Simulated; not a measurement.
**CH₆AlOSi (charge −1): geometry relaxation**

System: CH₆AlOSi, charge −1.
Method: wB97X-V/def2-SVP, RKS.

The geometry comes from this level: PBE0-D4/def2-TZVP. Figures and captions count atoms from 1; the log counts them from 0 in places.

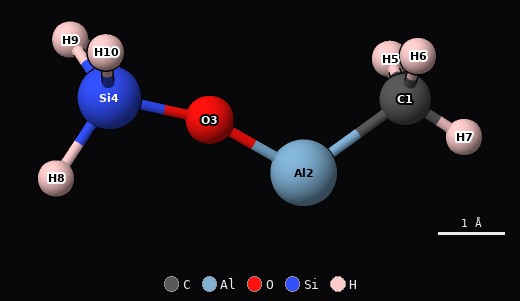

Figure 1. The starting structure (ball-and-stick view, seen at a tilt; atoms are numbered from 1 in the order of the input). Sticks mark near contacts.

**Summary**

```tsv
quantity	value
outcome	converged
total energy	−648.564768 hartree
basis functions	94
largest force	0.005 eV/Å
SCF solution under orbital rotations	stable
hardware	1 thread of Arm Neoverse V2, 24 GiB of memory available, shared host
wall time	2.4 min
peak memory	0.27 GiB
```

**Input**
```yaml
crystal:
  periodic: [false, false, false]
  atoms:
    - {symbol: C, position_ang: [0.243800, 1.981800, -1.341400]}
    - {symbol: Al, position_ang: [1.086500, 0.300600, -0.766100]}
    - {symbol: O, position_ang: [0.194200, -0.660700, 0.309100]}
    - {symbol: Si, position_ang: [-0.287900, -1.859400, 1.294000]}
    - {symbol: H, position_ang: [-0.701000, 1.751800, -1.844500]}
    - {symbol: H, position_ang: [0.014800, 2.586100, -0.457700]}
    - {symbol: H, position_ang: [0.869800, 2.566000, -2.016900]}
    - {symbol: H, position_ang: [0.686800, -2.984600, 1.283800]}
    - {symbol: H, position_ang: [-1.611000, -2.377800, 0.854700]}
    - {symbol: H, position_ang: [-0.413000, -1.355000, 2.687900]}
basis:
  gaussian: {orbitals: def2-SVP}
total_charge: -1
hamiltonian: {xc: {name: wB97X-V}}
relax: {}
```

Run as:
```bash
dft run job.yaml --threads 1 --pin off --max-ram 3480MiB --events-out events.jsonl --progress --plain --runs-dir runs
```

**The program's output**
```
The last accepted step is kept in runs//last_step.txt (removed where the run ends without a failure and the disk answers)
Functional definition: wB97X-V
  name "wB97X-V"
  parameter omega = 0.3/bohr
  parameter cx = 0.167
  parameter cx1 = 0.603
  parameter cx2 = 1.194
  parameter css0 = 0.556
  parameter css1 = -0.257
  parameter cos0 = 1.219
  parameter cos1 = -1.850
  parameter b = 6.0
  parameter c = 0.01
  exchange = spin_sum(e_x_unif_sr(omega)*poly(b97_u_x, 1 - cx, cx1, cx2)) + cx*exact_x_sr(omega) + exact_x_lr(omega)
  correlation = spin_sum(e_c_pw_same_spin*poly(b97_u_same, css0, css1))
      + integral(e_c_pw_opposite_spin*poly(b97_u_opposite, cos0, cos1)) + vv10(b, c)
968 factors; integrals over basis functions are off by at most 4.3e-4 eV
355 factors; integrals over basis functions are off by at most 4.9e-7 eV
mean field evaluation 1: about -17645.1651 eV, gradient 3.3e1 eV
mean field evaluation 2: about -17645.9357 eV, gradient 3.1e1 eV
mean field evaluation 4: about -17647.8018 eV, gradient 1.8e0 eV
mean field evaluation 8: about -17647.8253 eV, gradient 9.6e-2 eV
mean field evaluation 16: about -17647.8254 eV, gradient 1.9e-5 eV
mean field -17647.82544609 eV, -648.5456230183 hartree, gradient 1.9e-5 eV, S^2 0.000000; 0 other end points of the search recorded, 0 dependent functions left out
the calculation of the forces begins
reference -17647.82544399 eV, -648.5456229410 hartree; 24, 24 occupied and 70, 70 virtual orbitals, 968 factors
relax step   1: F+E_penalty+E_count = -17647.82544609 eV  Δ(F+E_penalty+E_count) = +0.000e0 eV  max|allowed force component| = 2.998e0 eV/Å  Δτ_max = 0.0000 Å  (27 SCF iters, accepted)
these checks for a lower state are left out or cut short: starts, cluster_reference, orbital_swaps, neighbouring_geometries, increment
968 factors; integrals over basis functions are off by at most 4.6e-4 eV
355 factors; integrals over basis functions are off by at most 5.0e-7 eV
mean field -17648.20869646 eV, -648.5597072093 hartree, gradient 2.1e-5 eV, S^2 0.000000; 0 other end points of the search recorded, 0 dependent functions left out
[... from here on the field's lines of each further geometry are left out, up to the last ...]
relax step   2: F+E_penalty+E_count = -17648.20869646 eV  Δ(F+E_penalty+E_count) = -3.833e-1 eV  max|allowed force component| = 1.413e0 eV/Å  Δτ_max = 0.1905 Å  (31 SCF iters, accepted)
relax step   3: F+E_penalty+E_count = -17648.32000936 eV  Δ(F+E_penalty+E_count) = -1.113e-1 eV  max|allowed force component| = 3.489e-1 eV/Å  Δτ_max = 0.1702 Å  (30 SCF iters, accepted)
relax step   4: F+E_penalty+E_count = -17648.33206520 eV  Δ(F+E_penalty+E_count) = -1.206e-2 eV  max|allowed force component| = 1.519e-1 eV/Å  Δτ_max = 0.0565 Å  (27 SCF iters, accepted)
relax step   5: F+E_penalty+E_count = -17648.33419352 eV  Δ(F+E_penalty+E_count) = -2.128e-3 eV  max|allowed force component| = 2.033e-1 eV/Å  Δτ_max = 0.0302 Å  (28 SCF iters, accepted)
relax step   6: F+E_penalty+E_count = -17648.33767315 eV  Δ(F+E_penalty+E_count) = -3.480e-3 eV  max|allowed force component| = 8.173e-2 eV/Å  Δτ_max = 0.0178 Å  (29 SCF iters, accepted)
relax step   7: F+E_penalty+E_count = -17648.33993733 eV  Δ(F+E_penalty+E_count) = -2.264e-3 eV  max|allowed force component| = 9.039e-2 eV/Å  Δτ_max = 0.0412 Å  (27 SCF iters, accepted)
relax step   8: F+E_penalty+E_count = -17648.34445107 eV  Δ(F+E_penalty+E_count) = -4.514e-3 eV  max|allowed force component| = 3.829e-2 eV/Å  Δτ_max = 0.1001 Å  (28 SCF iters, accepted)
relax step   9: F+E_penalty+E_count = -17648.34471383 eV  Δ(F+E_penalty+E_count) = -2.628e-4 eV  max|allowed force component| = 7.103e-2 eV/Å  Δτ_max = 0.0163 Å  (29 SCF iters, accepted)
relax step  10: F+E_penalty+E_count = -17648.34489925 eV  Δ(F+E_penalty+E_count) = -1.854e-4 eV  max|allowed force component| = 7.597e-2 eV/Å  Δτ_max = 0.0994 Å  (28 SCF iters, accepted)
relax step  11: F+E_penalty+E_count = -17648.34492197 eV  Δ(F+E_penalty+E_count) = -2.272e-5 eV  max|allowed force component| = 1.327e-1 eV/Å  Δτ_max = 0.0255 Å  (28 SCF iters, accepted)
the calculation of the forces begins
reference -17648.34639630 eV, -648.5647675854 hartree; 24, 24 occupied and 70, 70 virtual orbitals, 968 factors
relax step  12: F+E_penalty+E_count = -17648.34639837 eV  Δ(F+E_penalty+E_count) = -1.476e-3 eV  max|allowed force component| = 4.009e-3 eV/Å  Δτ_max = 0.0209 Å  (29 SCF iters, accepted)
```

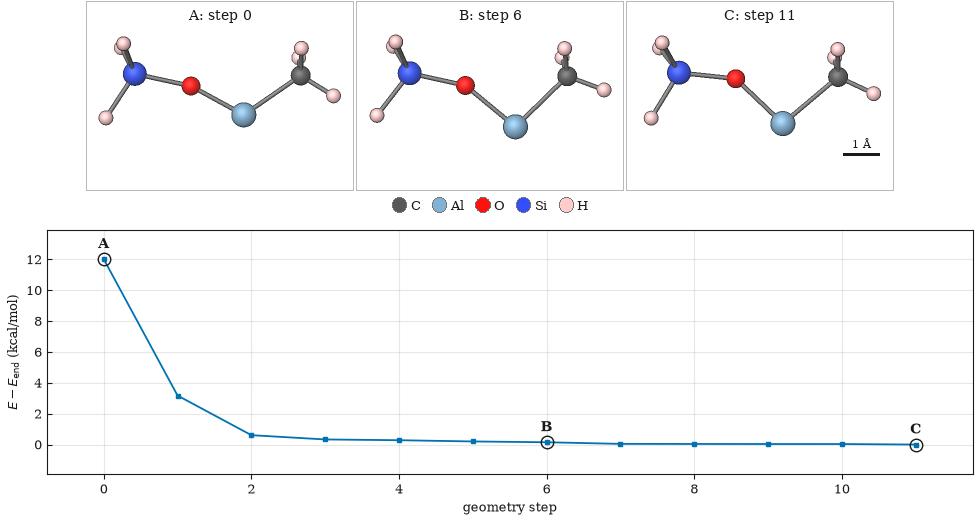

Figure 2. Frames of the relaxation (ball-and-stick view, seen on its broad side) above the curves, on which the letters mark them (the first geometry is step 0 here and step 1 in the log).

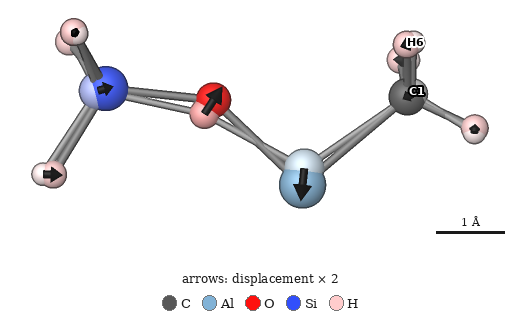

Figure 3. Start (faint) and end (solid) with the displacements as black arrows, magnified 2 times (ball-and-stick view, seen on its broad side). The two geometries are laid on each other by the best rigid fit. After 11 geometry steps the energy has fallen by 12.0 kcal/mol. Largest force component: 3 eV/Å at the start, 0.004 eV/Å at the end. The largest moves after the best rigid fit, 0.25 Å, are those of Al2 and O3. By element the largest moves are Al 0.25 Å, O 0.25 Å, H 0.15 Å, Si 0.12 Å, C 0.08 Å. Among the contacts that change: Al2–O3 1.696 → 1.834 Å, C1–Al2 1.967 → 2.056 Å, Si4–H10 1.488 → 1.510 Å, C1–H5 1.095 → 1.112 Å. Among the angles that change: Al2–O3–Si4 163.5° → 142.3°, C1–Al2–O3 116.4° → 96.0°, O3–Si4–H8 111.1° → 115.4°. (Atoms are counted from 1 in the order of the input.)

```
968 factors; integrals over basis functions are off by at most 5.2e-4 eV
355 factors; integrals over basis functions are off by at most 5.0e-7 eV
mean field -17648.34639837 eV, -648.5647676611 hartree, gradient 4.1e-5 eV, S^2 0.000000; 1 other end points of the search recorded, 0 dependent functions left out
the calculation of the forces begins
reference -17648.34639630 eV, -648.5647675854 hartree; 24, 24 occupied and 70, 70 virtual orbitals, 968 factors
Total energy: -17648.34639630 eV, -648.5647675854 hartree
Atom 0 at     0.274432     1.910274    -1.311648 Å, force    -0.003842    -0.000259    -0.000973 eV/Å
Atom 1 at     1.296677     0.189991    -0.839520 Å, force    -0.001574    -0.000916     0.001913 eV/Å
Atom 2 at     0.027422    -0.478601     0.303160 Å, force     0.000663     0.001291    -0.003131 eV/Å
Atom 3 at    -0.305890    -1.750860     1.238822 Å, force    -0.002650     0.000168    -0.003102 eV/Å
Atom 4 at    -0.708931     1.663473    -1.767203 Å, force     0.002304     0.000796     0.000871 eV/Å
Atom 5 at     0.047162     2.499398    -0.397171 Å, force     0.003146    -0.001391    -0.002016 eV/Å
Atom 6 at     0.804822     2.582043    -2.016208 Å, force    -0.000973     0.001368     0.002609 eV/Å
Atom 7 at     0.716715    -2.858132     1.213880 Å, force     0.004009    -0.003512     0.000592 eV/Å
Atom 8 at    -1.612523    -2.418262     0.881465 Å, force     0.000826     0.000425     0.002635 eV/Å
Atom 9 at    -0.456887    -1.390524     2.697323 Å, force    -0.001909     0.002030     0.000601 eV/Å
Dipole moment:    -0.720824    -0.168312     0.511471 e Å
```

**Trajectory as extended XYZ (Å, eV, eV/Å), 10 of the 12 frames kept, from step=1 to step=12**
```
10
Properties=species:S:1:pos:R:3:forces:R:3 step=1 energy=-17647.82545
C     0.2438    1.9818   -1.3414   -0.7066  -0.0110   0.3962
Al    1.0865    0.3006   -0.7661    2.9977   0.0173  -1.6443
O     0.1942   -0.6607    0.3091   -1.8987  -0.8079   1.5343
Si   -0.2879   -1.8594    1.2940    0.4794   0.8382  -0.7682
H    -0.7010    1.7518   -1.8445   -0.5724   0.0928  -0.3081
H     0.0148    2.5861   -0.4577   -0.2303   0.5086   0.3615
H     0.8698    2.5660   -2.0169    0.3412   0.1286  -0.2539
H     0.6868   -2.9846    1.2838    0.0205  -0.3326   0.1701
H    -1.6110   -2.3778    0.8547   -0.2995  -0.2898   0.1334
H    -0.4130   -1.3550    2.6879   -0.1314  -0.1443   0.3792
10
Properties=species:S:1:pos:R:3:forces:R:3 step=2 energy=-17648.20870
C     0.2167    1.9406   -1.3010   -0.2533  -0.0525   0.1763
Al    1.2593    0.2638   -0.8372    1.4129   0.3037  -0.9584
O     0.2416   -0.6230    0.2597   -1.3734  -0.7820   1.2289
Si   -0.2904   -1.7922    1.2542    0.4953   0.2756  -0.4385
H    -0.7419    1.7296   -1.8152   -0.1106   0.0029  -0.0585
H    -0.0226    2.5698   -0.4207   -0.0391   0.0853   0.0783
H     0.8370    2.5409   -1.9837    0.0682   0.1834  -0.1466
H     0.6410   -2.9725    1.3044   -0.0240  -0.0845   0.0537
H    -1.6235   -2.3613    0.8609   -0.1037   0.0196   0.0021
H    -0.4343   -1.3468    2.6815   -0.0724   0.0484   0.0626
10
Properties=species:S:1:pos:R:3:forces:R:3 step=3 energy=-17648.32001
C     0.2223    1.8945   -1.2749    0.1922   0.2039  -0.2204
Al    1.4134    0.2345   -0.9035   -0.0258   0.1718  -0.0946
O     0.2692   -0.6007    0.2305   -0.3199  -0.2842   0.3489
Si   -0.2810   -1.7512    1.2237    0.1639   0.1423  -0.1748
H    -0.7518    1.6387   -1.7532    0.1061  -0.0400   0.0516
H    -0.0325    2.4762   -0.3586    0.0572  -0.1053  -0.0534
H     0.7457    2.5994   -1.9699   -0.1964  -0.1402   0.1870
H     0.6127   -2.9693    1.3138   -0.0717   0.0441   0.0295
H    -1.6420   -2.2864    0.8467    0.0328  -0.0023  -0.0569
H    -0.4730   -1.2869    2.6483    0.0615   0.0098  -0.0168
10
Properties=species:S:1:pos:R:3:forces:R:3 step=5 energy=-17648.33419
C     0.2431    1.9028   -1.2915    0.1128  -0.2033   0.0678
Al    1.4132    0.2329   -0.9083   -0.0680   0.0748  -0.0115
O     0.2331   -0.5761    0.2362   -0.0258   0.1118  -0.0533
Si   -0.2880   -1.7358    1.2188    0.0090  -0.0926   0.0504
H    -0.7295    1.5928   -1.7297    0.0091   0.0255  -0.0723
H    -0.0121    2.4194   -0.3419    0.0423   0.0634  -0.0082
H     0.7163    2.6384   -1.9755   -0.0896  -0.0190   0.0555
H     0.6028   -2.9504    1.3147    0.0210  -0.0011  -0.0145
H    -1.6379   -2.2924    0.8302    0.0053   0.0270   0.0055
H    -0.4580   -1.2828    2.6500   -0.0161   0.0135  -0.0196
10
Properties=species:S:1:pos:R:3:forces:R:3 step=6 energy=-17648.33767
C     0.2456    1.8887   -1.2839    0.0305  -0.0791   0.0353
Al    1.4160    0.2332   -0.9103   -0.0290   0.0007   0.0128
O     0.2292   -0.5675    0.2328   -0.0016   0.0817  -0.0472
Si   -0.2867   -1.7302    1.2145   -0.0126  -0.0554   0.0393
H    -0.7260    1.5802   -1.7260   -0.0047   0.0059  -0.0170
H    -0.0049    2.4100   -0.3354    0.0065   0.0169   0.0008
H     0.7027    2.6319   -1.9659   -0.0025   0.0325  -0.0190
H     0.6077   -2.9426    1.3071    0.0099   0.0001  -0.0053
H    -1.6382   -2.2816    0.8270    0.0024  -0.0023   0.0001
H    -0.4626   -1.2734    2.6431    0.0011  -0.0011   0.0002
10
Properties=species:S:1:pos:R:3:forces:R:3 step=7 energy=-17648.33994
C     0.2533    1.8960   -1.2917   -0.0018  -0.0359   0.0214
Al    1.3939    0.2265   -0.8985   -0.0108  -0.0207   0.0163
O     0.1921   -0.5539    0.2442   -0.0446  -0.0204   0.0372
Si   -0.2909   -1.7403    1.2226    0.0368   0.0904  -0.0736
H    -0.7211    1.5995   -1.7365   -0.0030   0.0018  -0.0061
H     0.0057    2.4298   -0.3491    0.0022   0.0081   0.0021
H     0.7197    2.6310   -1.9777    0.0098   0.0012  -0.0048
H     0.6294   -2.9338    1.2942    0.0051  -0.0017  -0.0004
H    -1.6357   -2.3107    0.8401    0.0046  -0.0107   0.0064
H    -0.4633   -1.2952    2.6553    0.0017  -0.0121   0.0014
10
Properties=species:S:1:pos:R:3:forces:R:3 step=8 energy=-17648.34445
C     0.2639    1.8973   -1.3015    0.0155   0.0121  -0.0033
Al    1.3555    0.2074   -0.8645   -0.0338   0.0076   0.0133
O     0.1161   -0.5031    0.2851   -0.0035   0.0383  -0.0332
Si   -0.2993   -1.7399    1.2295    0.0171  -0.0236   0.0212
H    -0.7140    1.6182   -1.7503    0.0018  -0.0035   0.0014
H     0.0222    2.4600   -0.3739    0.0023  -0.0099  -0.0009
H     0.7551    2.6059   -1.9984    0.0052  -0.0065  -0.0031
H     0.6707   -2.8953    1.2413   -0.0027  -0.0061   0.0029
H    -1.6284   -2.3517    0.8558    0.0033  -0.0010   0.0036
H    -0.4587   -1.3500    2.6798   -0.0052  -0.0075  -0.0018
10
Properties=species:S:1:pos:R:3:forces:R:3 step=10 energy=-17648.34490
C     0.2765    1.9125   -1.3188    0.0084   0.0165   0.0049
Al    1.2903    0.1897   -0.8280   -0.0109   0.0155  -0.0018
O     0.0208   -0.4597    0.3274    0.0159  -0.0760   0.0345
Si   -0.3011   -1.7526    1.2436   -0.0509   0.0312  -0.0207
H    -0.7063    1.6625   -1.7746    0.0130   0.0075  -0.0021
H     0.0460    2.5069   -0.4076    0.0112  -0.0086  -0.0265
H     0.8100    2.5807   -2.0272   -0.0294  -0.0394   0.0413
H     0.7240   -2.8620    1.1925   -0.0393   0.0665   0.0157
H    -1.6125   -2.4135    0.8877    0.0249  -0.0097  -0.0256
H    -0.4647   -1.4158    2.7080    0.0570  -0.0034  -0.0198
10
Properties=species:S:1:pos:R:3:forces:R:3 step=11 energy=-17648.34492
C     0.2742    1.9087   -1.3133   -0.0028   0.0317  -0.0115
Al    1.2943    0.1896   -0.8343   -0.0212  -0.0067   0.0159
O     0.0239   -0.4668    0.3161   -0.0261  -0.0822   0.0445
Si   -0.3124   -1.7495    1.2414    0.1327   0.0420  -0.0532
H    -0.7083    1.6630   -1.7720    0.0099  -0.0014   0.0111
H     0.0458    2.5031   -0.4019    0.0032  -0.0152  -0.0141
H     0.8074    2.5775   -2.0194   -0.0046  -0.0055   0.0094
H     0.7151   -2.8552    1.2115   -0.0260   0.0106  -0.0208
H    -1.6143   -2.4188    0.8686    0.0011   0.0251   0.0443
H    -0.4426   -1.4030    2.7062   -0.0661   0.0016  -0.0257
10
Properties=species:S:1:pos:R:3:forces:R:3 step=12 energy=-17648.34640
C     0.2744    1.9103   -1.3116   -0.0038  -0.0003  -0.0010
Al    1.2967    0.1900   -0.8395   -0.0016  -0.0009   0.0019
O     0.0274   -0.4786    0.3032    0.0007   0.0013  -0.0031
Si   -0.3059   -1.7509    1.2388   -0.0027   0.0002  -0.0031
H    -0.7089    1.6635   -1.7672    0.0023   0.0008   0.0009
H     0.0472    2.4994   -0.3972    0.0031  -0.0014  -0.0020
H     0.8048    2.5820   -2.0162   -0.0010   0.0014   0.0026
H     0.7167   -2.8581    1.2139    0.0040  -0.0035   0.0006
H    -1.6125   -2.4183    0.8815    0.0008   0.0004   0.0026
H    -0.4569   -1.3905    2.6973   -0.0019   0.0020   0.0006
```

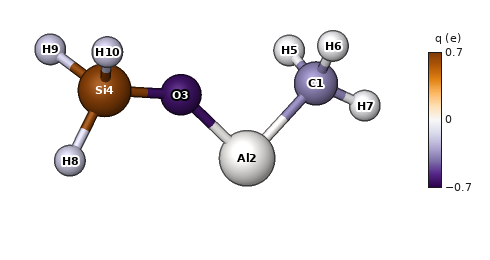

Figure 4. Mulliken charges, as the colour of each atom (ball-and-stick view, seen at a tilt; atoms are numbered from 1 in the order of the input). By element: C −0.37, Al +0.01, O −0.63, Si +0.67 and H −0.21 to −0.02 e.
